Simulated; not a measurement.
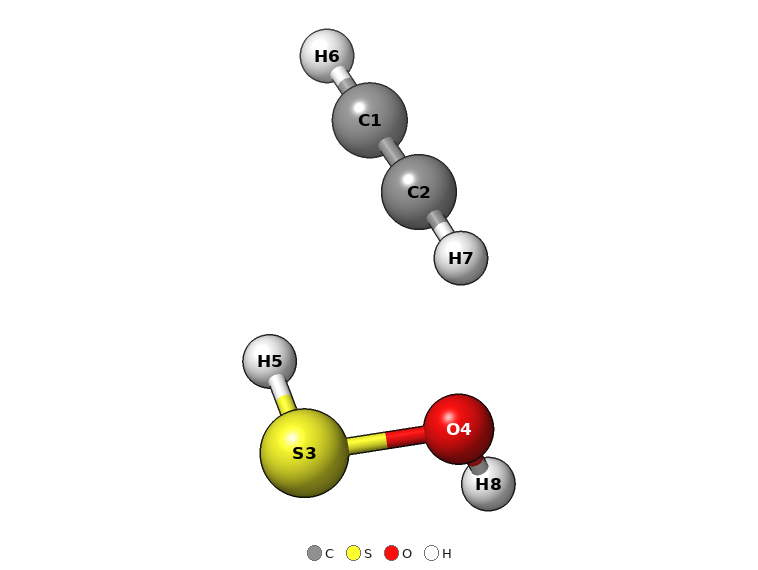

Atoms carry their numbers in the input. The computed structure is the end point of a PBE-D4/def2-SVP optimisation. No frequency run is at hand to confirm it as a minimum.

> What is the geometry at O4?

O4 has 2 neighbours (S3 at 1.71, H8 at 0.98 Å); the arrangement is bent.

> What is the geometry at S3?

S3 has 2 neighbours (O4 at 1.71, H5 at 1.38 Å); the arrangement is bent.

> Describe the coordination of atom 2.

C2 has 2 neighbours (C1 at 1.22, H7 at 1.09 Å); the arrangement is linear.

> How are the neighbours of atom 1 arranged?

C1 has 2 neighbours (C2 at 1.22, H6 at 1.08 Å); the arrangement is linear.

Run time: the calculation behind this (8 atoms in its input) took 22 s of wall time on 2 threads of Arm Neoverse V2. The host was shared, so the time is rough. The program was a development build.
